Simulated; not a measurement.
# Which axis? Three views of BeH₂

BeH₂, trigonal, space group P3̄m1 (No. 164), with a = 2.310 Å and c = 4.107 Å. This is the relaxed structure, by PBEsol.

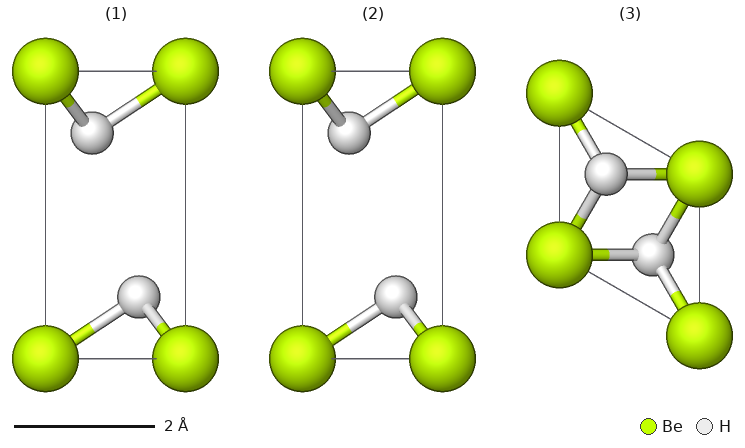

## Questions

1. Which panel looks down c?

## Answers

1. Panel (3). Down c the outline of a hexagonal cell is a rhombus with angles of 60° and 120°, 2.31 Å on a side. The other two show rectangles of 2.00 by 4.11 Å, since a and b make an angle of 120° and so one of them is seen foreshortened.

Atoms that lie behind one another merge in such a view: the 10 balls drawn show at 6 places down a, 6 places down b and 6 places down c.

This arrangement was built for the calculation; it isn't taken from a measured crystal.

Measured cost: 1 s on 2 threads of Arm Neoverse V2, shared host (cell relaxation, PBEsol, BeH2, 3 atoms, k-mesh 12×12×6, cutoff 420 eV).
